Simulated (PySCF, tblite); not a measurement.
**C5H8FS radical: geometry, infrared bands and EPR parameters**

Wanted: the infrared bands and EPR parameters of C5H8FS radical (`CC[CH]C1(F)CS1`), by calculation.

Computed with tblite 0.8.0 and PySCF 2.14.0, with density-fitted response routines of our own, on a single molecule in the gas phase. Atoms count from 0, in the outputs and in this text.

## Step 1: The starting structure

15 atoms, charge 0, multiplicity 2; geometry from: force field or distance geometry start.

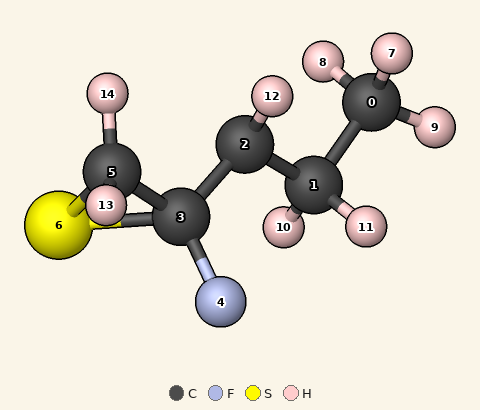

As it starts; carbon dark grey, fluorine light blue, sulfur yellow, hydrogen pink, atoms numbered.

## Step 2: Geometry optimisation with GFN2-xTB

What the job is given:

```
{"job": {"kind": "relax", "xc": "GFN2-xTB", "basis": "xTB"}, "charge": 0, "multiplicity": 2}
C      2.371400    -0.175400    -0.032500
C      1.012200    -0.347900    -0.717500
C     -0.013100     0.160800     0.238900
C     -1.430300     0.072300    -0.280700
F     -1.804400    -1.082700    -0.963300
C     -2.435900     0.603800     0.729000
S     -2.311700     1.559300    -0.801000
H      2.316200    -0.495200     1.036000
H      2.569700     0.917600    -0.010600
H      3.156600    -0.742200    -0.557200
H      1.003500     0.108400    -1.711900
H      0.870500    -1.470900    -0.765200
H      0.035900    -0.205900     1.266700
H     -3.311100    -0.030200     0.926500
H     -2.033900     1.136400     1.620900
```

Command:

```console
> OMP_NUM_THREADS=1 python probes_run.py task.json out
```

The driver reads the jobs from task.json and runs them one after another.

Output:

```text
step      E/eV     max force
  0    -616.26785    2.804
  1    -616.49260    1.459
  2    -616.62970    0.915
  3    -616.66790    0.593
  4    -616.71620    0.752
  5    -616.76563    0.796
  6    -616.85661    0.916
  7    -616.90264    0.792
  8    -616.94577    0.626
  9    -616.99093    0.574
 10    -617.04128    0.817
 11    -617.08003    0.758
 12    -617.12158    0.623
 13    -617.15886    0.755
 14    -617.22133    0.956
 15    -617.25935    0.660
 16    -617.29846    0.618
 17    -617.32860    0.913
 18    -617.36823    0.775
 19    -617.44664    0.518
 20    -617.46558    0.478
 21    -617.49129    0.305
 22    -617.50502    0.294
 23    -617.52204    0.316
 24    -617.53540    0.289
 25    -617.54763    0.276
 26    -617.55987    0.344
 27    -617.57472    0.353
 28    -617.59101    0.316
 29    -617.60450    0.298
 30    -617.61514    0.265
 31    -617.62484    0.276
 32    -617.63452    0.251
 33    -617.64163    0.226
 34    -617.64580    0.142
 35    -617.64815    0.124
 36    -617.65046    0.118
 37    -617.65174    0.082
 38    -617.65235    0.054
 39    -617.65283    0.057
 40    -617.65351    0.069
 41    -617.65425    0.066
 42    -617.65478    0.056
 43    -617.65515    0.066
 44    -617.65553    0.071
 45    -617.65595    0.058
 46    -617.65625    0.037
 47    -617.65642    0.032
 48    -617.65655    0.030
 49    -617.65674    0.041
 50    -617.65700    0.048
 51    -617.65734    0.076
 52    -617.65774    0.096
 53    -617.65829    0.101
 54    -617.65910    0.098
 55    -617.66013    0.108
 56    -617.66114    0.079
 57    -617.66186    0.057
 58    -617.66234    0.044
 59    -617.66274    0.050
 60    -617.66304    0.041
 61    -617.66324    0.035
 62    -617.66338    0.024
 63    -617.66350    0.022
 64    -617.66358    0.021
 65    -617.66364    0.019
 66    -617.66372    0.023
 67    -617.66384    0.031
 68    -617.66400    0.037
 69    -617.66417    0.034
 70    -617.66433    0.035
 71    -617.66451    0.036
 72    -617.66477    0.049
 73    -617.66519    0.060
 74    -617.66576    0.063
 75    -617.66642    0.080
 76    -617.66722    0.082
 77    -617.66819    0.110
 78    -617.66935    0.117
 79    -617.67038    0.140
 80    -617.67185    0.092
 81    -617.67326    0.083
 82    -617.67504    0.090
 83    -617.67696    0.122
 84    -617.67846    0.147
 85    -617.67165    0.485
 86    -617.67987    0.070
 87    -617.68030    0.053
 88    -617.68113    0.085
 89    -617.68169    0.099
 90    -617.68283    0.065
 91    -617.68348    0.067
 92    -617.68381    0.060
 93    -617.68415    0.047
 94    -617.68459    0.050
 95    -617.68503    0.054
 96    -617.68542    0.060
 97    -617.68582    0.060
 98    -617.68637    0.076
 99    -617.68723    0.112
100    -617.68826    0.107
101    -617.68903    0.119
102    -617.68993    0.086
103    -617.69071    0.073
104    -617.69213    0.093
105    -617.69285    0.115
106    -617.69350    0.091
107    -617.69393    0.039
108    -617.69418    0.028
109    -617.69429    0.024
110    -617.69433    0.019
111    -617.69435    0.010
112    -617.69436    0.013
113    -617.69439    0.018
114    -617.69443    0.023
115    -617.69448    0.025
116    -617.69454    0.023
117    -617.69461    0.017
118    -617.69469    0.021
119    -617.69480    0.026
120    -617.69498    0.046
121    -617.69524    0.052
122    -617.69555    0.047
123    -617.69580    0.031
124    -617.69588    0.051
125    -617.69599    0.038
126    -617.69607    0.039
127    -617.69623    0.025
128    -617.69644    0.032
129    -617.69665    0.025
130    -617.69682    0.029
131    -617.69690    0.060
132    -617.69699    0.045
133    -617.69709    0.037
134    -617.69727    0.024
135    -617.69740    0.027
136    -617.69761    0.030
137    -617.69791    0.041
138    -617.69815    0.065
139    -617.69851    0.151
140    -617.69920    0.081
141    -617.70003    0.058
142    -617.70132    0.105
143    -617.70119    0.174
144    -617.70259    0.067
145    -617.70309    0.048
146    -617.70369    0.042
147    -617.70414    0.055
148    -617.70437    0.038
149    -617.70448    0.020
150    -617.70458    0.026
151    -617.70470    0.032
152    -617.70479    0.030
153    -617.70485    0.028
154    -617.70491    0.021
155    -617.70496    0.016
156    -617.70501    0.016
157    -617.70504    0.017
158    -617.70508    0.019
159    -617.70513    0.018
160    -617.70521    0.024
161    -617.70527    0.023
162    -617.70534    0.018
163    -617.70539    0.015
164    -617.70541    0.010
```

Along the way: (not every step is listed)

```
step  energy from step 0 (eV)  largest force (eV/Å)
   0                   0.0000                2.8036
   1                  -0.2248                1.4588
   2                  -0.3619                0.9153
   3                  -0.4001                0.5926
   4                  -0.4484                0.7520
   5                  -0.4978                0.7959
   6                  -0.5888                0.9157
   7                  -0.6348                0.7916
   8                  -0.6779                0.6258
  23                  -1.2542                0.3156
  38                  -1.3845                0.0539
  53                  -1.3904                0.1008
  68                  -1.3962                0.0370
  83                  -1.4091                0.1225
  98                  -1.4185                0.0761
 113                  -1.4265                0.0181
 128                  -1.4286                0.0320
 143                  -1.4333                0.1735
 158                  -1.4372                0.0193
 159                  -1.4373                0.0184
 160                  -1.4374                0.0242
 161                  -1.4374                0.0232
 162                  -1.4375                0.0176
 163                  -1.4375                0.0146
 164                  -1.4376                0.0096
```

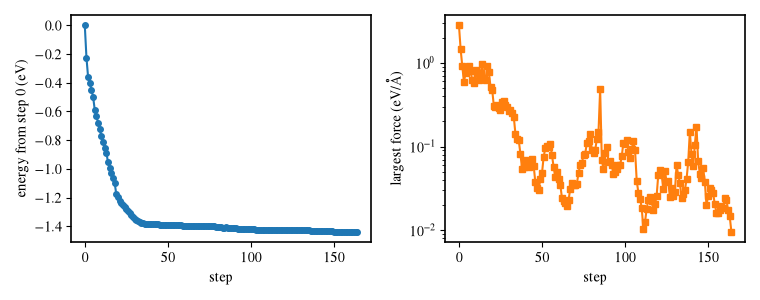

Energy and largest force along the relaxation.

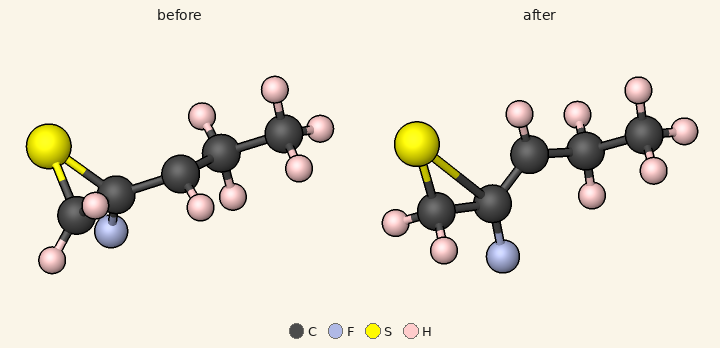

Before and after, at one scale.

Distances of close pairs at the start and the end, largest changes first:

| bond | before (Å) | after (Å) | change (Å) |
| --- | --- | --- | --- |
| C3–S6 | 1.805 | 2.769 | +0.964 |
| C2–C3 | 1.512 | 1.323 | -0.189 |
| C1–H11 | 1.133 | 1.091 | -0.042 |
| C3–F4 | 1.393 | 1.360 | -0.033 |
| C0–H7 | 1.117 | 1.088 | -0.029 |
| C3–C5 | 1.521 | 1.496 | -0.025 |
| C0–H8 | 1.111 | 1.088 | -0.023 |
| C5–S6 | 1.808 | 1.789 | -0.019 |

The next job starts from the end point, and lists it.

## Step 3: Vibrational analysis with GFN2-xTB

What the job is given:

```
{"job": {"kind": "ir", "xc": "GFN2-xTB", "basis": "xTB"}, "charge": 0, "multiplicity": 2}
C      2.325194    -0.264643     0.055735
C      1.078853    -0.503880    -0.795551
C     -0.075871     0.292486    -0.284311
C     -1.245443    -0.205301     0.082311
F     -1.487231    -1.540944    -0.004037
C     -2.442981     0.514498     0.615991
S     -2.254291     2.289518     0.734073
H      2.148602    -0.577484     1.082192
H      2.591401     0.790135     0.057724
H      3.164062    -0.832143    -0.338753
H      1.286538    -0.198453    -1.825195
H      0.826196    -1.565228    -0.799979
H      0.067297     1.359226    -0.192127
H     -3.306870     0.312894    -0.026562
H     -2.679868     0.137307     1.616577
```

Output:

```text
mode    cm-1     km/mol
  1      33.4      7.91
  2      52.5      1.06
  3     112.5      2.63
  4     157.2      3.25
  5     212.9      3.10
  6     266.5      3.89
  7     348.8      1.60
  8     382.0      2.71
  9     488.6      1.53
 10     547.7      5.45
 11     764.7     15.56
 12     783.2      7.73
 13     817.8     14.49
 14     842.3      5.54
 15     879.3     28.45
 16     969.1     35.60
 17    1045.1     29.23
 18    1073.5      2.59
 19    1088.6      2.01
 20    1134.8     54.29
 21    1155.8      5.99
 22    1203.1      4.86
 23    1237.4      1.80
 24    1261.3     25.77
 25    1333.7      7.14
 26    1380.9      8.56
 27    1411.0      1.42
 28    1469.6      1.02
 29    1498.3      4.29
 30    1501.9      2.58
 31    1723.0    108.42
 32    2911.3      0.30
 33    2934.7      1.72
 34    2951.8     25.46
 35    2999.5      9.69
 36    3035.5     37.03
 37    3040.4     32.32
 38    3045.3     33.13
 39    3082.8     22.84
```

Which atoms move in the most intense modes:

```
cm⁻¹  km/mol                                 atoms
 879    28.4             F4 22 %, C2 19 %, C5 15 %
 969    35.6   H9 29 %, C0 16 %, C2 11 %, H12 11 %
1045    29.2  H10 20 %, H12 14 %, C1 13 %, C0 11 %
1135    54.3                     C3 40 %, H14 15 %
1723   108.4                      C3 50 %, C2 46 %
3036    37.0                               H8 82 %
3040    32.3                      H7 73 %, H9 14 %
3045    33.1                      H9 79 %, H7 13 %
```

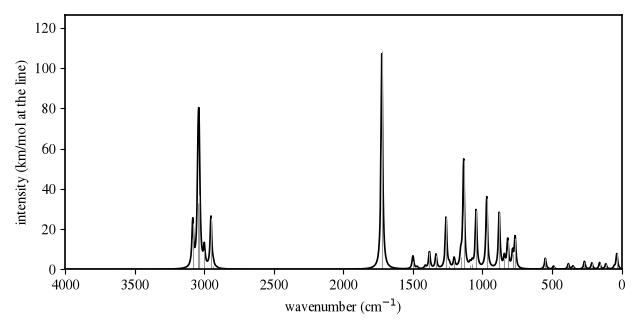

The infrared spectrum from these modes, unscaled. Lines are broadened to a width of 14 cm⁻¹ (Lorentzian).

The optimised geometry no longer has the bonds of the starting formula, so what follows describes that rearranged structure.

## Step 4: g tensor and hyperfine couplings: B3LYP/pcH-1

Settings changed since step 3:

```diff
@@ -1,2 +1,2 @@
-{"job": {"kind": "ir", "xc": "GFN2-xTB", "basis": "xTB"}, "charge": 0, "multiplicity": 2}
+{"job": {"kind": "epr", "basis": "pcH-1"}, "charge": 0, "multiplicity": 2}
 C      2.325194    -0.264643     0.055735
```

Level: UKS B3LYP, pcH-1 on C F H S, non-relativistic, mean-field spin-orbit, GIAO.

Output:

```text
UKS, coarse grid
  cycle   1  E = -693.27761762  |g| = 4.24e-01
  cycle   2  E = -693.20734917  |g| = 6.02e-01
  cycle   3  E = -693.34720666  |g| = 8.97e-02
  cycle   4  E = -693.35028369  |g| = 4.60e-02
  cycle   5  E = -693.35127849  |g| = 1.23e-02
  cycle   6  E = -693.35134827  |g| = 4.78e-03
  cycle   7  E = -693.35136446  |g| = 1.40e-03
  cycle   8  E = -693.35136659  |g| = 5.79e-04
UKS, final grid
  cycle   1  E = -693.35136795  |g| = 6.63e-04
  cycle   2  E = -693.35136825  |g| = 8.68e-04
  cycle   3  E = -693.35136870  |g| = 1.93e-04
  cycle   4  E = -693.35136897  |g| = 1.77e-04
  cycle   5  E = -693.35136950  |g| = 1.45e-04
  cycle   6  E = -693.35136981  |g| = 1.30e-04
  cycle   7  E = -693.35137044  |g| = 1.23e-04
  cycle   8  E = -693.35137105  |g| = 8.86e-05
  cycle   9  E = -693.35137158  |g| = 5.40e-05
  cycle  10  E = -693.35137171  |g| = 3.54e-05
  cycle  11  E = -693.35137175  |g| = 9.30e-06
  cycle  12  E = -693.35137175  |g| = 5.47e-06
E = -693.35137175 Eh   <S^2> = 0.7527 (exact 0.7500)
g shifts (ppm)      1          2          3
  rmc          -219       -219       -219
  gc            -16         48         29
  oz_so          81      17451     442727
  total        -154      17281     442537
hyperfine (MHz)  atom isotope    a_iso     a_fc   dipolar eigenvalues
    0   13C      -0.13      -0.13     -0.13     -0.12      0.25
    1   13C      -0.01      -0.01     -0.18     -0.17      0.34
    2   13C      -0.95      -0.95     -0.78     -0.44      1.22
    3   13C      -2.05      -2.05     -0.97     -0.07      1.05
    4   19F      -2.69      -2.69     -4.94     -2.38      7.32
    5   13C     -16.56     -16.56     -3.54     -1.57      5.11
    6   33S      16.67      16.67    -89.42    -88.65    178.07
    7    1H       0.01       0.01     -0.52     -0.51      1.03
    8    1H       0.01       0.01     -0.56     -0.53      1.09
    9    1H      -0.00      -0.00     -0.29     -0.29      0.58
   10    1H      -0.21      -0.21     -0.57     -0.56      1.13
   11    1H      -0.10      -0.10     -0.53     -0.52      1.05
   12    1H       0.29       0.29     -3.71     -2.47      6.18
   13    1H      78.87      78.87     -5.37     -2.31      7.68
   14    1H      80.83      80.83     -5.41     -2.29      7.70
```

Wall time 84 s (1 thread of Arm Neoverse V2, shared host); peak memory 0.96 GiB.

Principal g values 2.00217, 2.01960, 2.44486; g(iso) = 2.15554, against 2.00232 for a free electron. They are not to be trusted: the run shows a large g shift, which the driver flags as unsure.

Hyperfine couplings, nucleus by nucleus at this fixed geometry (no averaging over rotations):

| nuclei | isotope | a(iso) (MHz) | a(iso) (G, at g = 2.0023) | largest dipolar term (MHz) |
| --- | --- | --- | --- | --- |
| H14 | 1H | 80.8 | 28.8 | 7.7 |
| H13 | 1H | 78.9 | 28.1 | 7.7 |
| S6 | 33S | 16.7 | 5.9 | 178.1 |
| C5 | 13C | -16.6 | -5.9 | 5.1 |
| F4 | 19F | -2.7 | -1.0 | 7.3 |
| C3 | 13C | -2.0 | -0.7 | 1.0 |
| C2 | 13C | -0.9 | -0.3 | 1.2 |
| H12 | 1H | 0.3 | 0.1 | 6.2 |
| H10 | 1H | -0.2 | -0.1 | 1.1 |
| C0 | 13C | -0.1 | 0.0 | 0.2 |
| H11 | 1H | -0.1 | 0.0 | 1.1 |
| H8 | 1H | 0.0 | 0.0 | 1.1 |
| H7 | 1H | 0.0 | 0.0 | 1.0 |
| C1 | 13C | 0.0 | 0.0 | 0.3 |

Mulliken spin populations:

C0 0.00; C1 0.00; C2 0.00; C3 0.01; F4 0.00; C5 -0.04; S6 0.98; H7 0.00; H8 0.00; H9 0.00; H10 0.00; H11 0.00; H12 0.00; H13 0.03; H14 0.03

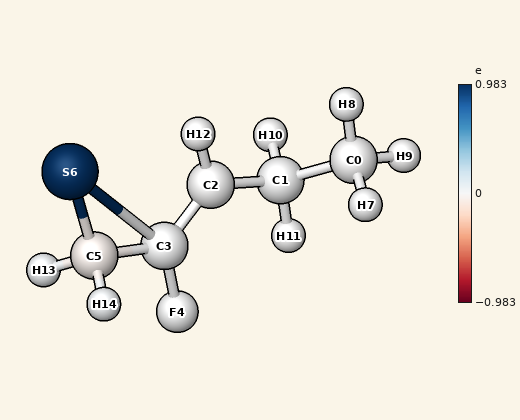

Mulliken spin populations, as colours on the atoms.

The fields below are evaluated on a grid from the run's orbitals.

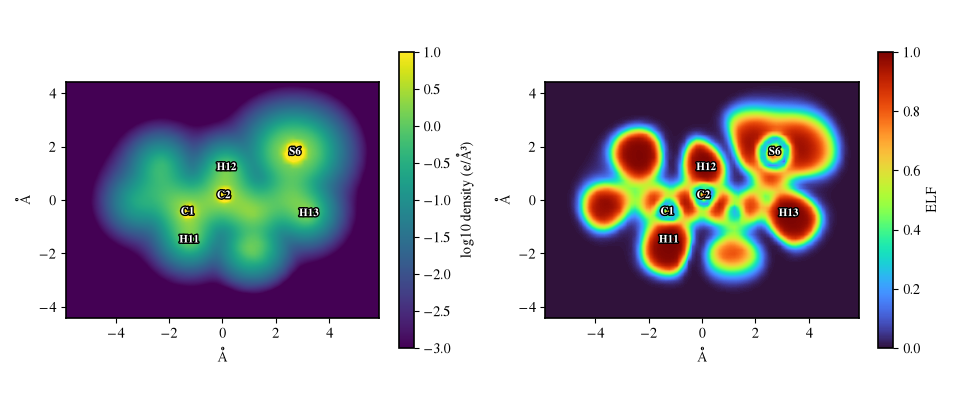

Density (left) and ELF (right) in a plane through or near 6 of the atoms.

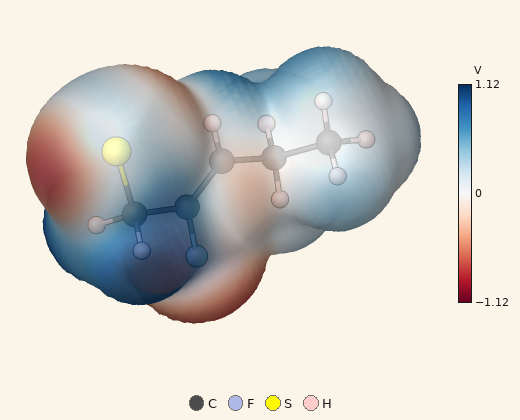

Electrostatic potential on the surface of density 0.002 e/bohr³; red is low, blue high. It runs from -0.73 V near F4 to 1.12 V near H14.

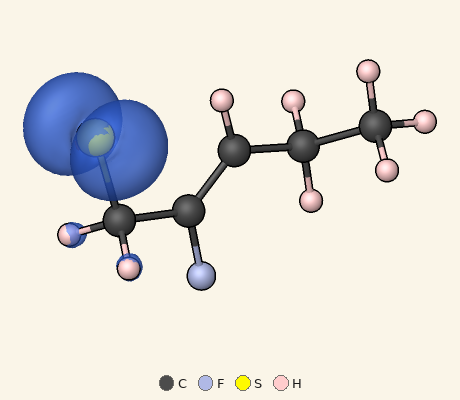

Spin density at ±0.05 e/Å³ (alpha excess blue, beta excess red).

## Step 5: Summary of results

| quantity | value |
| --- | --- |
| strongest single infrared mode (GFN2-xTB) | 1723 cm⁻¹, 108 km/mol |
| zero-point energy (GFN2-xTB) | 73.2 kcal/mol |
| g(iso) (B3LYP) | 2.15554 |
| ⟨S²⟩ | 0.753 (exact 0.75) |
| largest a(iso) | 1H on H14, 80.8 MHz |
| surface potential, least and greatest | -0.73 V and 1.12 V |
| property runs in this session | 1, of which 0 failed and 1 gave unsound results |

What this shows: The optimisation took 164 steps and gained 1.438 eV; among the close pairs (by a distance rule), C3–S6 changed most, from 1.805 to 2.769 Å. No mode is imaginary among the 39: a minimum at this level. The strongest single mode, at 1723 cm⁻¹, moves mainly C3 and C2. GFN2-xTB is a fitted tight-binding method: band positions and strengths are rough. Its intensities can rank the bands wrongly. The structure rearranged or came apart on optimisation; the results belong to the end geometry, not to the formula as drawn. Most of the unpaired spin sits on S6 (0.98 e). The isotropic g lies 153.2 ppt above the free-electron value. These values are not to be trusted: the run shows a large g shift, which the driver flags as unsure.
